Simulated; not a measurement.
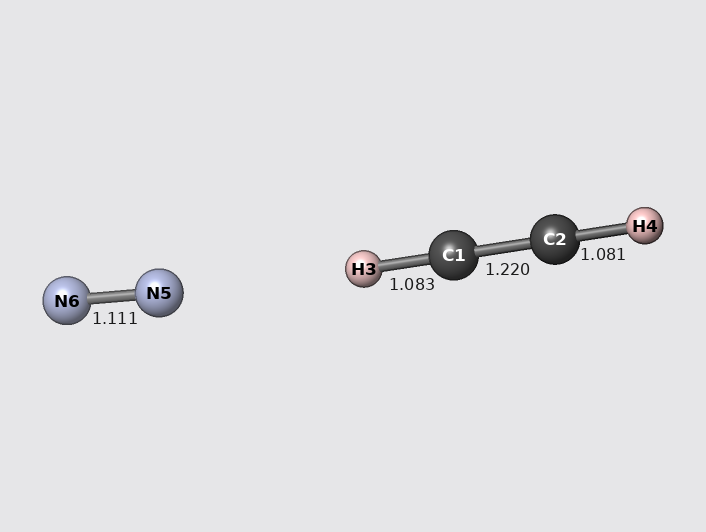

Bond lengths are marked in Å; every bond is drawn as one stick. Computed geometry: PBE-D4/def2-SVP optimisation. No frequency run is at hand to confirm it as a minimum.

Assign a bond order to each marked bond.

C1–C2 triple; C1–H3 single; C2–H4 single; N5–N6 triple.

Write the SMILES.

C#C.N#N

Time and hardware: the calculation behind this (6 atoms in its input) took 34 s of wall time on 2 threads (processor not recorded). The program was a development build.
